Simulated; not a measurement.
# States layer by layer in Mg/Au(111)

The density of states of Mg/Au(111), projected onto the atoms of each layer (PBE, 6 × 6 k-points in the plane). Symbols along the top name the layers, the dashed line is the Fermi level. The brightest or darkest 1 % of values share one colour.

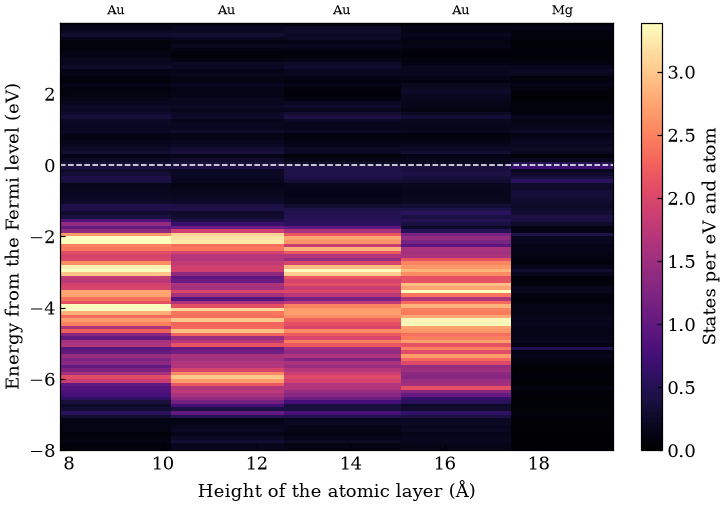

Within 1 eV of the Fermi level the Mg layer at 18.5 Å has the most states, 0.29 per eV and atom, and the Au layers at 13.8 and 16.3 Å the fewest, 0.23. There is one Mg atom to 14.4 Å² of surface. Mg sits on the upper face alone, in fcc hollows; whether it would rather sit elsewhere isn't told here. The lower face is bare. Spin–orbit coupling is left out.

Unless a measurement is named, the values are calculated.

Run time: 5.2 min on 4 threads of Arm Neoverse V1, shared host (relaxation of atoms and DOS, PBE, MgAu8, 18 atoms, k-mesh 6×6×1, cutoff 420 eV).
